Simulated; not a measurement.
# Run report: AlNH$_{4}$Cl$_{2}$, geometry relaxation (part 1 of 2)

The run: geometry relaxation of AlNH$_{4}$Cl$_{2}$. Method and program: RKS PBE0/6-31G*.

The input holds or restrains some coordinates. It belongs to a series of runs on one base structure; here: pulled along the bonds that form and break, towards end B.

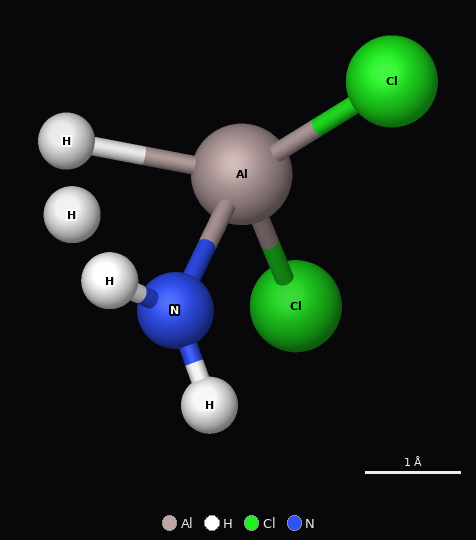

Figure 1. The structure as given in the input (ball-and-stick view, seen at a tilt). Sticks mark near contacts.

### Input file
```yaml
crystal:
  periodic: [false, false, false]
  atoms:
    - { symbol: Al, position_ang: [0.0, 0.0, 0.0] }
    - { symbol: H, position_ang: [0.0, 0.0, 1.91] }
    - { symbol: Cl, position_ang: [1.9312, 0.0, -1.115] }
    - { symbol: Cl, position_ang: [-1.9312, 0.0, -1.115] }
    - { symbol: "N", position_ang: [0.0928, -2.1047, 0.7] }
    - { symbol: H, position_ang: [-0.4256, -2.8627, 0.1705] }
    - { symbol: H, position_ang: [0.6555, -2.3517, 1.5637] }
    - { symbol: H, position_ang: [0.0453, -1.027, 1.8385] }
basis:
  gaussian: { orbitals: "6-31G*" }
hamiltonian:
  xc: pbe0
relax:
  f_tol: 0.15
  max_steps: 25
  restrain:
    - { distance: [0, 4], at: 1.92, k: 30.0 }
    - { distance: [7, 1], at: 0.66, k: 30.0 }
    - { distance: [0, 1], at: 2.76, k: 30.0 }
    - { distance: [7, 4], at: 2.26, k: 30.0 }
output:
  orbitals: {}
```

Run as:
```bash
dft run input.yaml --threads 1 --pin off --max-ram 2048MiB --backend cpu --events-out ev --progress --plain --runs-dir out
```

### Output
```
The last accepted step is kept in [file] (removed where the run ends without a failure and the disk answers)
Engine: dft, aarch64-unknown-linux-gnu
Functional definition: PBE0
  parameter a = 0.25
  parameter kappa = 0.804
  parameter beta = 0.06672455060314922
  exchange = (1 - a)*pbe_x(kappa = kappa, mu = beta*pi^2/3) + a*exact_x
  correlation = pbe_c(beta = beta)
845 factors; integrals over basis functions are off by at most 6.1e-4 eV
mean field evaluation 1: about -33176.9567 eV, gradient 5.4e1 eV
mean field evaluation 2: about -33136.2013 eV, gradient 1.1e2 eV
mean field evaluation 4: about -33183.3750 eV, gradient 7.0e0 eV
mean field evaluation 8: about -33183.5474 eV, gradient 2.2e-1 eV
mean field evaluation 16: about -33183.5476 eV, gradient 3.6e-5 eV
mean field -33183.54758984 eV, -1219.4728813102 hartree, gradient 3.6e-5 eV, S^2 0.000000; 0 other end points of the search recorded, 0 dependent functions left out
the calculation of the forces begins
reference -33183.54761950 eV, -1219.4728824002 hartree; 29, 29 occupied and 51, 51 virtual orbitals, 845 factors
relax step   1: F+E_penalty+E_count = -33183.54758984 eV  Δ(F+E_penalty+E_count) = +0.000e0 eV  max|allowed force component| = 3.980e0 eV/Å  E_restraint = 21.42097857 eV  max|allowed force component, restraints' pulls added| = 2.633e1 eV/Å  Δτ_max = 0.0000 Å  (27 SCF iters, accepted)
  distance Al 0 - N 4 = 2.2200 Å
  distance H 7 - H 1 = 1.0305 Å
  distance Al 0 - H 1 = 1.9100 Å
  distance H 7 - N 4 = 1.5684 Å
these checks for a lower state are left out or cut short: starts, cluster_reference, orbital_swaps, neighbouring_geometries, increment
845 factors; integrals over basis functions are off by at most 5.3e-4 eV
mean field -33184.37096980 eV, -1219.5031399658 hartree, gradient 8.6e-6 eV, S^2 0.000000; 0 other end points of the search recorded, 0 dependent functions left out
[... from here on the field's lines of each further geometry are left out, up to the last ...]
relax step   2: F+E_penalty+E_count = -33184.37096980 eV  Δ(F+E_penalty+E_count) = -8.234e-1 eV  max|allowed force component| = 4.987e0 eV/Å  E_restraint = 7.59238072 eV  max|allowed force component, restraints' pulls added| = 1.478e1 eV/Å  Δτ_max = 0.1985 Å  (37 SCF iters, accepted)
relax step   3: F+E_penalty+E_count = -33185.22837706 eV  Δ(F+E_penalty+E_count) = -8.574e-1 eV  max|allowed force component| = 4.572e0 eV/Å  E_restraint = 1.48027951 eV  max|allowed force component, restraints' pulls added| = 7.634e0 eV/Å  Δτ_max = 0.1949 Å  (33 SCF iters, accepted)
relax step   4: F+E_penalty+E_count = -33186.05279983 eV  Δ(F+E_penalty+E_count) = -8.244e-1 eV  max|allowed force component| = 2.726e0 eV/Å  E_restraint = 0.06329201 eV  max|allowed force component, restraints' pulls added| = 2.175e0 eV/Å  Δτ_max = 0.1946 Å  (29 SCF iters, accepted)
relax step   5: F+E_penalty+E_count = -33186.34587288 eV  Δ(F+E_penalty+E_count) = -2.931e-1 eV  max|allowed force component| = 2.291e0 eV/Å  E_restraint = 0.08094167 eV  max|allowed force component, restraints' pulls added| = 1.723e0 eV/Å  Δτ_max = 0.2000 Å  (27 SCF iters, accepted)
relax step   6: F+E_penalty+E_count = -33186.51561889 eV  Δ(F+E_penalty+E_count) = -1.697e-1 eV  max|allowed force component| = 1.564e0 eV/Å  E_restraint = 0.27853651 eV  max|allowed force component, restraints' pulls added| = 2.633e0 eV/Å  Δτ_max = 0.1955 Å  (27 SCF iters, rejected (line search))
relax step   7: F+E_penalty+E_count = -33186.51699877 eV  Δ(F+E_penalty+E_count) = -1.711e-1 eV  max|allowed force component| = 2.040e0 eV/Å  E_restraint = 0.09310890 eV  max|allowed force component, restraints' pulls added| = 1.204e0 eV/Å  Δτ_max = 0.0972 Å  (27 SCF iters, accepted)
relax step   8: F+E_penalty+E_count = -33186.64775776 eV  Δ(F+E_penalty+E_count) = -1.308e-1 eV  max|allowed force component| = 1.741e0 eV/Å  E_restraint = 0.13121538 eV  max|allowed force component, restraints' pulls added| = 8.642e-1 eV/Å  Δτ_max = 0.0974 Å  (27 SCF iters, accepted)
relax step   9: F+E_penalty+E_count = -33186.69536486 eV  Δ(F+E_penalty+E_count) = -4.761e-2 eV  max|allowed force component| = 1.705e0 eV/Å  E_restraint = 0.11748761 eV  max|allowed force component, restraints' pulls added| = 3.669e-1 eV/Å  Δτ_max = 0.1500 Å  (27 SCF iters, accepted)
relax step  10: F+E_penalty+E_count = -33186.71458793 eV  Δ(F+E_penalty+E_count) = -1.922e-2 eV  max|allowed force component| = 1.728e0 eV/Å  E_restraint = 0.11393225 eV  max|allowed force component, restraints' pulls added| = 1.261e-1 eV/Å  Δτ_max = 0.0858 Å  (28 SCF iters, accepted)
relax step  11: F+E_penalty+E_count = -33186.70524236 eV  Δ(F+E_penalty+E_count) = +9.346e-3 eV  max|allowed force component| = 1.655e0 eV/Å  E_restraint = 0.11781009 eV  max|allowed force component, restraints' pulls added| = 1.241e0 eV/Å  Δτ_max = 0.1962 Å  (27 SCF iters, rejected (line search))
relax step  12: F+E_penalty+E_count = -33186.72681201 eV  Δ(F+E_penalty+E_count) = -1.222e-2 eV  max|allowed force component| = 1.728e0 eV/Å  E_restraint = 0.11246891 eV  max|allowed force component, restraints' pulls added| = 2.986e-1 eV/Å  Δτ_max = 0.0951 Å  (28 SCF iters, accepted)
the calculation of the forces begins
reference -33186.73633523 eV, -1219.5900655419 hartree; 29, 29 occupied and 51, 51 virtual orbitals, 845 factors
relax step  13: F+E_penalty+E_count = -33186.73630647 eV  Δ(F+E_penalty+E_count) = -9.494e-3 eV  max|allowed force component| = 1.534e0 eV/Å  E_restraint = 0.10844176 eV  max|allowed force component, restraints' pulls added| = 1.095e-1 eV/Å  Δτ_max = 0.1000 Å  (27 SCF iters, accepted)
```

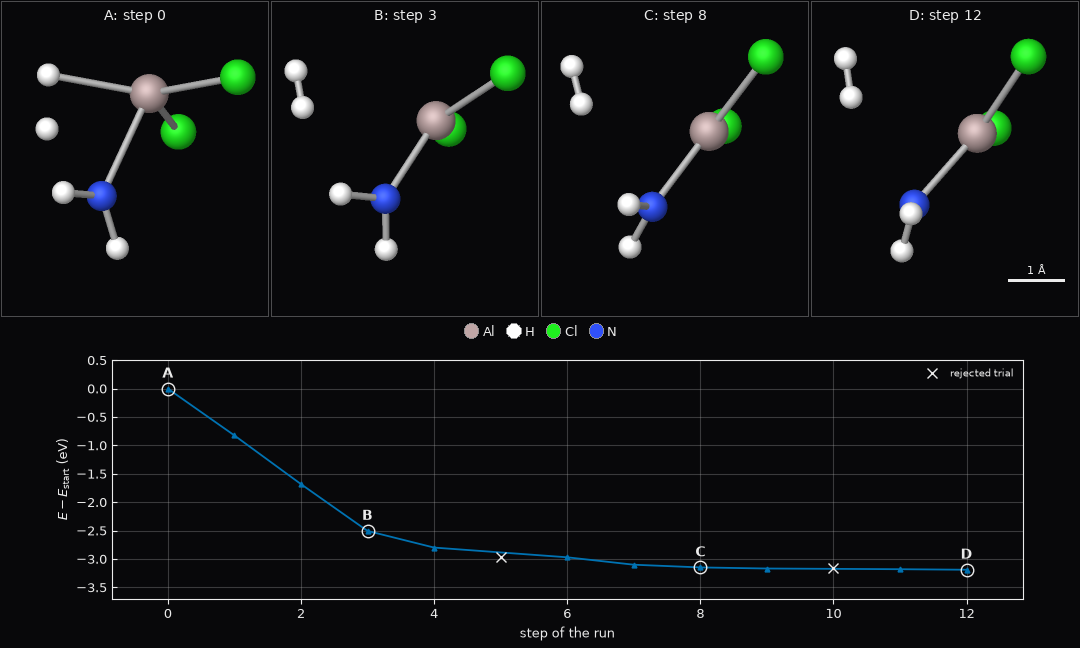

Figure 2. Frames of the restrained relaxation (ball-and-stick view, seen at a tilt) above the curves, on which the letters mark them (the first geometry is step 0 here and step 1 in the log).

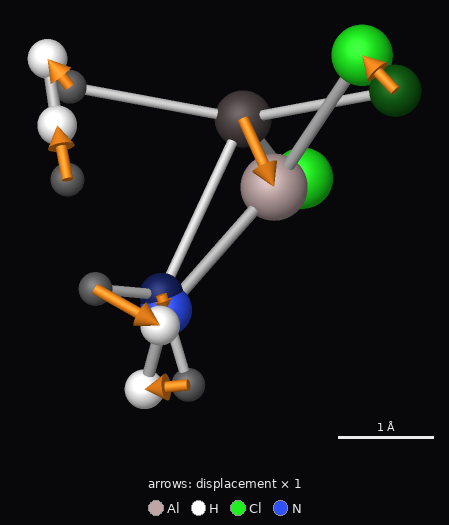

Figure 3. Start (faint) and end (solid) with the displacements as orange arrows, at true length (ball-and-stick view, seen at a tilt). The two geometries are laid on each other by the best rigid fit. Over 12 geometry steps the energy falls by 3.189 eV. The largest force component goes from 4 to 1.5 eV/Å. The line search rejected the trial steps at points 5, 10 (counted from 0) and went back. The largest moves after the best rigid fit, 0.80 Å, are those of Al1 and H7. By element the largest moves are Al 0.80 Å, H 0.80 Å, Cl 0.52 Å, N 0.17 Å. Distances before and after: Al1–H2 1.910 → 2.761 Å, Al1–N5 2.220 → 1.855 Å, H2–H8 1.030 → 0.714 Å, Al1–Cl3 2.230 → 2.089 Å. New bonds form: H2–H8 (1.03 → 0.71 Å). Among the angles that change: Cl3–Al1–N5 97.0° → 120.7°, Cl4–Al1–N5 101.2° → 119.2°, H6–N5–H7 120.0° → 111.2°. (Atoms are counted from 1 in the order of the input.)

```
  distance Al 0 - N 4 = 1.8553 Å
  distance H 7 - H 1 = 0.7141 Å
  distance Al 0 - H 1 = 2.7610 Å
  distance H 7 - N 4 = 2.2708 Å
845 factors; integrals over basis functions are off by at most 7.8e-4 eV
mean field -33186.73630647 eV, -1219.5900644850 hartree, gradient 2.4e-5 eV, S^2 0.000000; 1 other end points of the search recorded, 0 dependent functions left out
the calculation of the forces begins
reference -33186.73633523 eV, -1219.5900655419 hartree; 29, 29 occupied and 51, 51 virtual orbitals, 845 factors
Total energy: -33186.73633523 eV, -1219.5900655419 hartree
Atom 0 at     0.047887    -0.681975    -0.397867 Å, force     0.012299    -1.534101     0.993696 eV/Å
Atom 1 at     0.033220     0.223564     2.210381 Å, force     0.097661     1.529999     0.461037 eV/Å
Atom 2 at     1.821735     0.373433    -0.721865 Å, force    -0.004012    -0.014734    -0.014456 eV/Å
Atom 3 at    -1.758277     0.049608    -1.150167 Å, force     0.003955    -0.003975    -0.003114 eV/Å
Atom 4 at     0.045438    -2.243970     0.603320 Å, force     0.056327     1.316992    -1.169968 eV/Å
Atom 5 at    -0.713522    -2.908671     0.537748 Å, force    -0.009364    -0.017211     0.004789 eV/Å
Atom 6 at     0.910287    -2.699784     0.866452 Å, force    -0.033458     0.006752    -0.030875 eV/Å
Atom 7 at    -0.018768    -0.458305     2.004697 Å, force    -0.123409    -1.283722    -0.241109 eV/Å
Dipole moment:     0.030120    -0.491327     0.167423 e Å
```

### Trajectory as extended XYZ (Å, eV, eV/Å), 13 frames, from step=1 to step=13
```
8
Properties=species:S:1:pos:R:3:forces:R:3 step=1 energy=-33183.54759
Al    0.0000    0.0000    0.0000    0.6365  -3.9797  -0.3114
H     0.0000    0.0000    1.9100    0.3247  -0.3415  -0.4738
Cl    1.9312    0.0000   -1.1150   -1.3569   0.7238   0.7957
Cl   -1.9312    0.0000   -1.1150    1.4584   0.4104   1.0786
N     0.0928   -2.1047    0.7000    0.2268   2.2904   0.5921
H    -0.4256   -2.8627    0.1705    0.6430   0.9265   1.8014
H     0.6555   -2.3517    1.5637   -0.0986  -1.0241  -2.1870
H     0.0453   -1.0270    1.8385   -1.8338   0.9942  -1.2957
8
Properties=species:S:1:pos:R:3:forces:R:3 step=2 energy=-33184.37097
Al    0.0100   -0.1228   -0.1557    0.3804  -4.9874   0.2461
H     0.0065   -0.0525    2.1003    0.2346  -0.2192  -0.0666
Cl    1.9284    0.0080   -1.1161   -0.7891   0.8731   0.4015
Cl   -1.9245    0.0035   -1.1109    1.0009   0.5355   0.6497
N     0.1182   -2.1033    0.6019    0.3299   2.1050   0.8837
H    -0.4300   -2.8649    0.1788    0.5205   0.3925   0.6270
H     0.6457   -2.3566    1.5177   -1.0396   0.0794  -2.5982
H     0.0137   -0.8574    1.9367   -0.6378   1.2211  -0.1432
```

The PBE0/6-31G* relaxation behind this (8 atoms in its input) took 63 s on one thread of Arm Neoverse V1, with a peak memory of 0.16 GiB. The host was shared, and the program was a development build.
